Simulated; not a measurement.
# Geometry relaxation, with input and output: SiNH3O2

SiNH3O2, computed with PBE0/def2-SVP, RKS.

Figures and captions count atoms from 1; the log counts them from 0 in places.

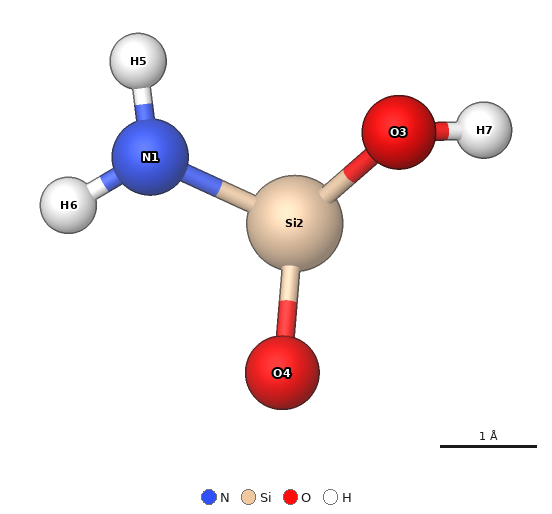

Fig. 1: The structure as given in the input (ball-and-stick view, seen on its broad side; atoms are numbered from 1 in the order of the input). Bond lengths as drawn: H–N 1.01 Å, H–O 0.96 Å, N–Si 1.70 Å and O–Si 1.65 Å.

**Input file**
```yaml
crystal:
  periodic: [false, false, false]
  atoms:
    - {symbol: N, position_ang: [-0.498000, 1.267000, 0.129300]}
    - {symbol: Si, position_ang: [0.096000, -0.243600, -0.376000]}
    - {symbol: O, position_ang: [1.641600, -0.288300, 0.202600]}
    - {symbol: O, position_ang: [-0.956500, -1.334700, 0.277900]}
    - {symbol: H, position_ang: [0.071200, 2.094000, 0.065100]}
    - {symbol: H, position_ang: [-1.483600, 1.467400, 0.110500]}
    - {symbol: H, position_ang: [2.250900, -0.848000, -0.280900]}
basis:
  gaussian: {orbitals: def2-SVP}
hamiltonian: {xc: {name: PBE0}}
relax: {}
```

Hardware: 1 thread of Arm Neoverse V1, 24 GiB of memory available, shared host.

Command:
```bash
dft run job.yaml --threads 1 --pin off --max-ram 3480MiB --events-out events.jsonl --progress --plain --runs-dir runs
```

**The program's output**
```
The last accepted step is kept in runs//last_step.txt (removed where the run ends without a failure and the disk answers)
Functional definition: PBE0
  name "PBE0"
  parameter a = 0.25
  parameter kappa = 0.804
  parameter beta = 0.06672455060314922
  exchange = (1 - a)*pbe_x(kappa = kappa, mu = beta*pi^2/3) + a*exact_x
  correlation = pbe_c(beta = beta)
773 factors; integrals over basis functions are off by at most 4.8e-4 eV
mean field evaluation 1: about -13480.0420 eV, gradient 8.4e1 eV
mean field evaluation 2: about -13395.3742 eV, gradient 1.9e2 eV
mean field evaluation 4: about -13494.2464 eV, gradient 1.3e1 eV
mean field evaluation 8: about -13494.6113 eV, gradient 4.7e-1 eV
mean field evaluation 16: about -13494.6190 eV, gradient 7.6e-5 eV
mean field -13494.61900364 eV, -495.9181014025 hartree, gradient 7.6e-5 eV, S^2 0.000000; 0 other end points of the search recorded, 0 dependent functions left out
the calculation of the forces begins
reference -13494.61902370 eV, -495.9181021396 hartree; 20, 20 occupied and 55, 55 virtual orbitals, 773 factors
relax step   1: F+E_penalty+E_count = -13494.61900364 eV  Δ(F+E_penalty+E_count) = +0.000e0 eV  max|allowed force component| = 5.348e0 eV/Å  Δτ_max = 0.0000 Å  (28 SCF iters, accepted)
these checks for a lower state are left out or cut short: starts, cluster_reference, orbital_swaps, neighbouring_geometries, increment
773 factors; integrals over basis functions are off by at most 5.0e-4 eV
mean field -13495.60462232 eV, -495.9543222208 hartree, gradient 1.2e-5 eV, S^2 0.000000; 0 other end points of the search recorded, 0 dependent functions left out
the calculation of the forces begins
reference -13495.60464243 eV, -495.9543229600 hartree; 20, 20 occupied and 55, 55 virtual orbitals, 773 factors
relax step   2: F+E_penalty+E_count = -13495.60462232 eV  Δ(F+E_penalty+E_count) = -9.856e-1 eV  max|allowed force component| = 3.521e0 eV/Å  Δτ_max = 0.1989 Å  (37 SCF iters, accepted)
these checks for a lower state are left out or cut short: starts, cluster_reference, orbital_swaps, neighbouring_geometries, increment
773 factors; integrals over basis functions are off by at most 5.1e-4 eV
mean field evaluation 32: about -13496.2031 eV, gradient 6.6e-5 eV
mean field -13496.20306594 eV, -495.9763146184 hartree, gradient 6.6e-5 eV, S^2 0.000000; 0 other end points of the search recorded, 0 dependent functions left out
the calculation of the forces begins
reference -13496.20308592 eV, -495.9763153524 hartree; 20, 20 occupied and 55, 55 virtual orbitals, 773 factors
relax step   3: F+E_penalty+E_count = -13496.20306594 eV  Δ(F+E_penalty+E_count) = -5.984e-1 eV  max|allowed force component| = 1.781e0 eV/Å  Δτ_max = 0.1949 Å  (31 SCF iters, accepted)
these checks for a lower state are left out or cut short: starts, cluster_reference, orbital_swaps, neighbouring_geometries, increment
773 factors; integrals over basis functions are off by at most 5.2e-4 eV
mean field -13496.40298814 eV, -495.9836616237 hartree, gradient 1.8e-5 eV, S^2 0.000000; 0 other end points of the search recorded, 0 dependent functions left out
the calculation of the forces begins
reference -13496.40300815 eV, -495.9836623590 hartree; 20, 20 occupied and 55, 55 virtual orbitals, 773 factors
relax step   4: F+E_penalty+E_count = -13496.40298814 eV  Δ(F+E_penalty+E_count) = -1.999e-1 eV  max|allowed force component| = 1.170e0 eV/Å  Δτ_max = 0.1998 Å  (29 SCF iters, accepted)
these checks for a lower state are left out or cut short: starts, cluster_reference, orbital_swaps, neighbouring_geometries, increment
773 factors; integrals over basis functions are off by at most 4.9e-4 eV
mean field -13496.42208450 eV, -495.9843634020 hartree, gradient 5.6e-5 eV, S^2 0.000000; 0 other end points of the search recorded, 0 dependent functions left out
the calculation of the forces begins
reference -13496.42210489 eV, -495.9843641514 hartree; 20, 20 occupied and 55, 55 virtual orbitals, 773 factors
relax step   5: F+E_penalty+E_count = -13496.42208450 eV  Δ(F+E_penalty+E_count) = -1.910e-2 eV  max|allowed force component| = 6.310e-1 eV/Å  Δτ_max = 0.2000 Å  (31 SCF iters, accepted)
these checks for a lower state are left out or cut short: starts, cluster_reference, orbital_swaps, neighbouring_geometries, increment
773 factors; integrals over basis functions are off by at most 5.2e-4 eV
mean field -13496.45407994 eV, -495.9855392128 hartree, gradient 1.5e-5 eV, S^2 0.000000; 0 other end points of the search recorded, 0 dependent functions left out
the calculation of the forces begins
reference -13496.45410014 eV, -495.9855399548 hartree; 20, 20 occupied and 55, 55 virtual orbitals, 773 factors
relax step   6: F+E_penalty+E_count = -13496.45407994 eV  Δ(F+E_penalty+E_count) = -3.200e-2 eV  max|allowed force component| = 4.415e-1 eV/Å  Δτ_max = 0.1389 Å  (29 SCF iters, accepted)
these checks for a lower state are left out or cut short: starts, cluster_reference, orbital_swaps, neighbouring_geometries, increment
773 factors; integrals over basis functions are off by at most 4.9e-4 eV
mean field -13496.46145063 eV, -495.9858100804 hartree, gradient 5.9e-5 eV, S^2 0.000000; 0 other end points of the search recorded, 0 dependent functions left out
the calculation of the forces begins
reference -13496.46147070 eV, -495.9858108181 hartree; 20, 20 occupied and 55, 55 virtual orbitals, 773 factors
relax step   7: F+E_penalty+E_count = -13496.46145063 eV  Δ(F+E_penalty+E_count) = -7.371e-3 eV  max|allowed force component| = 1.836e-1 eV/Å  Δτ_max = 0.0479 Å  (26 SCF iters, accepted)
these checks for a lower state are left out or cut short: starts, cluster_reference, orbital_swaps, neighbouring_geometries, increment
773 factors; integrals over basis functions are off by at most 4.8e-4 eV
mean field -13496.46389213 eV, -495.9858998041 hartree, gradient 5.1e-5 eV, S^2 0.000000; 0 other end points of the search recorded, 0 dependent functions left out
the calculation of the forces begins
reference -13496.46391226 eV, -495.9859005438 hartree; 20, 20 occupied and 55, 55 virtual orbitals, 773 factors
relax step   8: F+E_penalty+E_count = -13496.46389213 eV  Δ(F+E_penalty+E_count) = -2.442e-3 eV  max|allowed force component| = 6.781e-2 eV/Å  Δτ_max = 0.0266 Å  (26 SCF iters, accepted)
these checks for a lower state are left out or cut short: starts, cluster_reference, orbital_swaps, neighbouring_geometries, increment
773 factors; integrals over basis functions are off by at most 4.8e-4 eV
mean field evaluation 64: about -13496.4638 eV, gradient 3.7e-1 eV
mean field -13496.46410117 eV, -495.9859074861 hartree, gradient 1.8e-5 eV, S^2 0.000000; 0 other end points of the search recorded, 0 dependent functions left out
the calculation of the forces begins
reference -13496.46412131 eV, -495.9859082263 hartree; 20, 20 occupied and 55, 55 virtual orbitals, 773 factors
relax step   9: F+E_penalty+E_count = -13496.46410117 eV  Δ(F+E_penalty+E_count) = -2.090e-4 eV  max|allowed force component| = 3.741e-2 eV/Å  Δτ_max = 0.0047 Å  (24 SCF iters, accepted)
these checks for a lower state are left out or cut short: starts, cluster_reference, orbital_swaps, neighbouring_geometries, increment
773 factors; integrals over basis functions are off by at most 4.8e-4 eV
mean field -13496.46413327 eV, -495.9859086657 hartree, gradient 8.1e-5 eV, S^2 0.000000; 0 other end points of the search recorded, 0 dependent functions left out
the calculation of the forces begins
reference -13496.46415341 eV, -495.9859094059 hartree; 20, 20 occupied and 55, 55 virtual orbitals, 773 factors
relax step  10: F+E_penalty+E_count = -13496.46413327 eV  Δ(F+E_penalty+E_count) = -3.210e-5 eV  max|allowed force component| = 4.923e-3 eV/Å  Δτ_max = 0.0019 Å  (20 SCF iters, accepted)
```

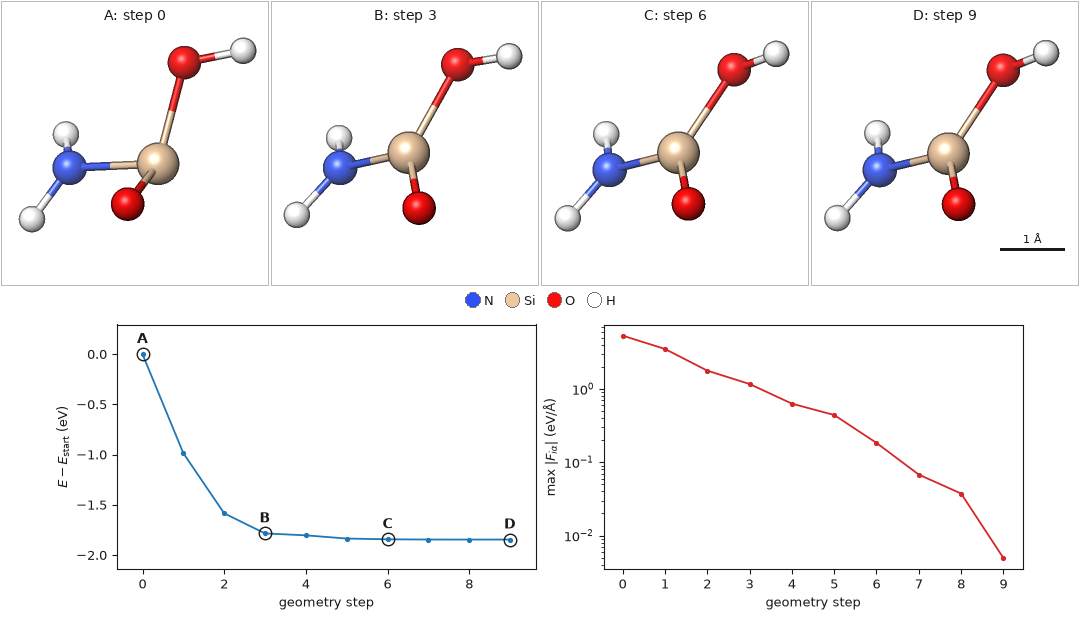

Fig. 2: Frames of the relaxation (ball-and-stick view, seen at a tilt) above the curves, on which the letters mark them (the first geometry is step 0 here and step 1 in the log).

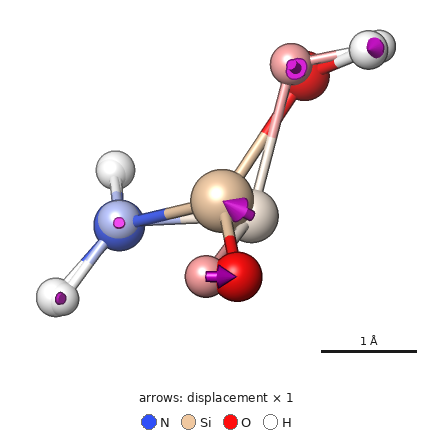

Fig. 3: Start (faint) and end (solid) with the displacements as pink arrows, at true length (ball-and-stick view, seen at a tilt). The two geometries are laid on each other by the best rigid fit. Over 9 geometry steps the energy falls by 1.845 eV. The largest force component goes from 5.3 to 0.0049 eV/Å. Si2 moves most after the best rigid fit: 0.40 Å. Largest moves by element: Si 0.40 Å, O 0.33 Å, H 0.25 Å, N 0.09 Å. Among the contacts that change: Si2–O4 1.651 → 1.527 Å, N1–Si2 1.700 → 1.679 Å, Si2–O3 1.651 → 1.641 Å, N1–H5 1.006 → 1.012 Å. Among the angles that change: N1–Si2–O4 104.3° → 128.3°, O3–Si2–O4 116.1° → 126.9°, Si2–N1–H5 120.9° → 123.3°. (Atoms are counted from 1 in the order of the input.)

```
773 factors; integrals over basis functions are off by at most 4.8e-4 eV
mean field -13496.46413327 eV, -495.9859086657 hartree, gradient 8.1e-5 eV, S^2 0.000000; 1 other end points of the search recorded, 0 dependent functions left out
the calculation of the forces begins
reference -13496.46415341 eV, -495.9859094059 hartree; 20, 20 occupied and 55, 55 virtual orbitals, 773 factors
Total energy: -13496.46415341 eV, -495.9859094059 hartree
Atom 0 at    -0.509528     1.334131     0.073828 Å, force     0.002783    -0.003490    -0.000279 eV/Å
Atom 1 at     0.028617    -0.255549     0.020492 Å, force    -0.002351    -0.004923     0.000126 eV/Å
Atom 2 at     1.662544    -0.140061    -0.084363 Å, force    -0.002316    -0.000650     0.000093 eV/Å
Atom 3 at    -0.800084    -1.537288     0.059569 Å, force     0.004189     0.004314    -0.000243 eV/Å
Atom 4 at     0.111696     2.132354     0.042620 Å, force     0.000444     0.003078     0.000019 eV/Å
Atom 5 at    -1.491410     1.567353     0.140277 Å, force    -0.002394     0.001449     0.000214 eV/Å
Atom 6 at     2.119764    -0.987141    -0.123923 Å, force    -0.000355     0.000223     0.000071 eV/Å
Dipole moment:     0.338009     0.667390    -0.014330 e Å
```

**Trajectory as extended XYZ (Å, eV, eV/Å), 10 frames, from step=1 to step=10**
```
7
Properties=species:S:1:pos:R:3:forces:R:3 step=1 energy=-13494.61900
N    -0.4980    1.2670    0.1293    0.8578   0.6442  -1.0115
Si    0.0960   -0.2436   -0.3760   -3.5681  -2.5703   5.3479
O     1.6416   -0.2883    0.2026    0.4245   0.3951  -1.2835
O    -0.9565   -1.3347    0.2779    2.2201   1.3694  -3.0309
H     0.0712    2.0940    0.0651    0.1297   0.4954  -0.0448
H    -1.4836    1.4674    0.1105   -0.3712  -0.0754  -0.0480
H     2.2509   -0.8480   -0.2809    0.3072  -0.2583   0.0709
7
Properties=species:S:1:pos:R:3:forces:R:3 step=2 energy=-13495.60462
N    -0.5082    1.3289    0.1329    0.8635  -0.3101  -0.7492
Si    0.0704   -0.2508   -0.1789   -2.7193  -2.5912   3.5211
O     1.6947   -0.2885    0.1946   -0.4925   0.4213  -1.0668
O    -0.9534   -1.4641    0.1886    2.5296   2.5742  -1.8660
H     0.0686    2.1538    0.0200   -0.0264   0.0884   0.0117
H    -1.5006    1.5172    0.0936   -0.1177  -0.0628  -0.0125
H     2.2501   -0.8828   -0.3222   -0.0374  -0.1198   0.1617
7
Properties=species:S:1:pos:R:3:forces:R:3 step=3 energy=-13496.20307
N    -0.5101    1.3567    0.1124    0.6262  -0.9866  -0.2722
Si    0.0433   -0.2677    0.0133   -0.8813  -0.9892   1.0246
O     1.7158   -0.2586    0.1588   -0.9858   0.2295  -0.6226
O    -0.9180   -1.5114    0.1064    1.5310   1.7810  -0.4843
H     0.0779    2.1762    0.0039   -0.0670  -0.0951   0.0300
H    -1.5077    1.5349    0.0761    0.0759   0.0201   0.0294
H     2.2203   -0.9162   -0.3425   -0.2991   0.0403   0.2952
7
Properties=species:S:1:pos:R:3:forces:R:3 step=4 energy=-13496.40299
N    -0.4773    1.3430    0.0802   -0.3150  -0.2365   0.0202
Si    0.0436   -0.2633    0.0317   -0.2294   0.4574   0.1238
O     1.6801   -0.1425    0.0551    0.4520  -1.1698  -0.5061
O    -0.8382   -1.5158    0.0134    0.2752   0.1962  -0.0161
H     0.0771    2.1826   -0.0651   -0.0524  -0.2857   0.1104
H    -1.4723    1.5030    0.2090    0.1574   0.1694  -0.0996
H     2.1085   -0.9931   -0.1957   -0.2877   0.8690   0.3673
7
Properties=species:S:1:pos:R:3:forces:R:3 step=5 energy=-13496.42209
N    -0.5223    1.3347    0.1082    0.0685   0.1794  -0.0882
Si    0.0320   -0.2481    0.0386   -0.3933  -0.5726   0.0213
O     1.6525   -0.1904   -0.1119    0.2759   0.6310   0.0012
O    -0.8195   -1.5157    0.1102    0.0129   0.0631  -0.0431
H     0.0935    2.1353    0.1205    0.0820   0.0847  -0.0485
H    -1.5038    1.5812    0.0276    0.1329  -0.1720   0.1132
H     2.1891   -0.9831   -0.1649   -0.1789  -0.2136   0.0441
7
Properties=species:S:1:pos:R:3:forces:R:3 step=6 energy=-13496.45408
N    -0.4994    1.3385    0.0811   -0.4020  -0.0127  -0.0218
Si    0.0311   -0.2563    0.0084    0.1429   0.1402   0.1943
O     1.6709   -0.1576   -0.0441   -0.2026   0.2337  -0.0820
O    -0.8239   -1.5195    0.0533   -0.0022  -0.0558  -0.0725
H     0.0991    2.1530    0.0112   -0.0324  -0.0708   0.0277
H    -1.4969    1.5433    0.1610    0.4415  -0.0221  -0.0538
H     2.1408   -0.9877   -0.1425    0.0547  -0.2125   0.0081
7
Properties=species:S:1:pos:R:3:forces:R:3 step=7 energy=-13496.46145
N    -0.5078    1.3403    0.0738   -0.0194   0.0373   0.0074
Si    0.0443   -0.2413    0.0207   -0.1603  -0.1836  -0.0120
O     1.6762   -0.1508   -0.0845    0.0542   0.1052   0.0037
O    -0.7924   -1.5187    0.0554    0.0186   0.0115   0.0102
H     0.0933    2.1526    0.0385    0.0034   0.0382   0.0051
H    -1.4970    1.5433    0.1459    0.0432   0.0380  -0.0075
H     2.1051   -1.0116   -0.1212    0.0604  -0.0465  -0.0069
7
Properties=species:S:1:pos:R:3:forces:R:3 step=8 energy=-13496.46389
N    -0.5088    1.3340    0.0739   -0.0669   0.0418   0.0049
Si    0.0306   -0.2535    0.0204    0.0472   0.0170  -0.0030
O     1.6650   -0.1398   -0.0841   -0.0337   0.0197   0.0020
O    -0.7988   -1.5332    0.0591   -0.0333  -0.0678   0.0017
H     0.1111    2.1331    0.0420   -0.0085   0.0143   0.0014
H    -1.4931    1.5629    0.1410    0.0641   0.0026  -0.0047
H     2.1156   -0.9898   -0.1237    0.0311  -0.0276  -0.0023
7
Properties=species:S:1:pos:R:3:forces:R:3 step=9 energy=-13496.46410
N    -0.5091    1.3348    0.0736   -0.0035   0.0102   0.0006
Si    0.0281   -0.2548    0.0205    0.0374  -0.0183  -0.0027
O     1.6625   -0.1408   -0.0844   -0.0127   0.0069   0.0009
O    -0.7983   -1.5378    0.0594   -0.0102   0.0039   0.0008
H     0.1110    2.1342    0.0427   -0.0027  -0.0085   0.0000
H    -1.4913    1.5666    0.1404   -0.0063   0.0067   0.0003
H     2.1188   -0.9883   -0.1238   -0.0020  -0.0010   0.0001
7
Properties=species:S:1:pos:R:3:forces:R:3 step=10 energy=-13496.46413
N    -0.5095    1.3341    0.0738    0.0028  -0.0035  -0.0003
Si    0.0286   -0.2555    0.0205   -0.0024  -0.0049   0.0001
O     1.6625   -0.1401   -0.0844   -0.0023  -0.0006   0.0001
O    -0.8001   -1.5373    0.0596    0.0042   0.0043  -0.0002
H     0.1117    2.1324    0.0426    0.0004   0.0031   0.0000
H    -1.4914    1.5674    0.1403   -0.0024   0.0014   0.0002
H     2.1198   -0.9871   -0.1239   -0.0004   0.0002   0.0001
```

**Key numbers**

| quantity | value |
| --- | --- |
| outcome | converged |
| total energy | −495.985909 hartree |
| basis functions | 75 |
| largest force | 0.006 eV/Å |
| SCF solution under orbital rotations | stable |
| dipole moment | 3.59 D |
| wall time | 25 s |
| peak memory | 0.14 GiB |
